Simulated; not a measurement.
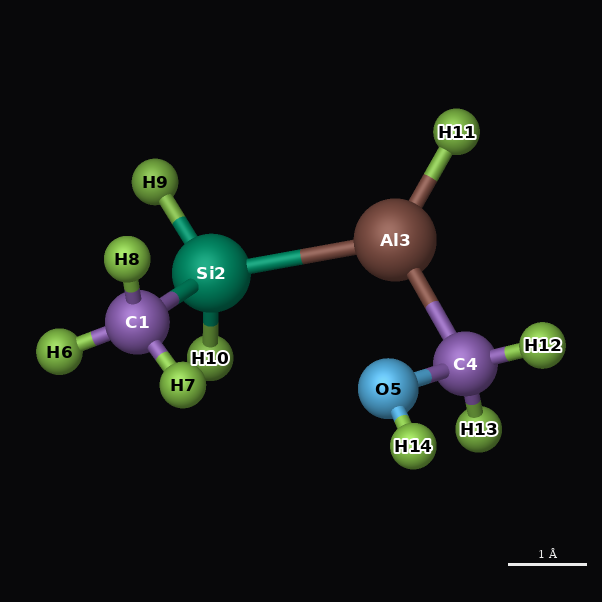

Numbered structure. The geometry was computed by an optimisation with PBE-D4/def2-SVP. No frequency run is at hand to confirm it as a minimum.

Describe the coordination of atom 5.

Answer. O5 has 2 neighbours (C4 at 1.44, H14 at 0.98 Å); the arrangement is bent.

How are the neighbours of atom 4 arranged?

Answer. C4 has 4 neighbours (Al3 at 2.00, O5 at 1.44, H12 at 1.12, H13 at 1.12 Å); the arrangement is tetrahedral.

Describe the coordination of atom 1.

Answer. C1 has 4 neighbours (Si2 at 1.90, H6 at 1.11, H7 at 1.11, H8 at 1.11 Å); the arrangement is tetrahedral.

How are the neighbours of atom 2 arranged?

Answer. Si2 has 4 neighbours (C1 at 1.90, Al3 at 2.46, H9 at 1.51, H10 at 1.52 Å); the arrangement is tetrahedral.

What is the dihedral angle C1–Si2–Al3–C4?

Answer. 55° in size, that is gauche.

The calculation behind this (14 atoms in its input) took 13 s of wall time on 4 threads of Arm Neoverse V1. Launch command: `dft run in.yaml --threads 4 --pin off --events-out ev --progress --plain --max-ram 10444MiB`. The host was shared, and the program was a development build.
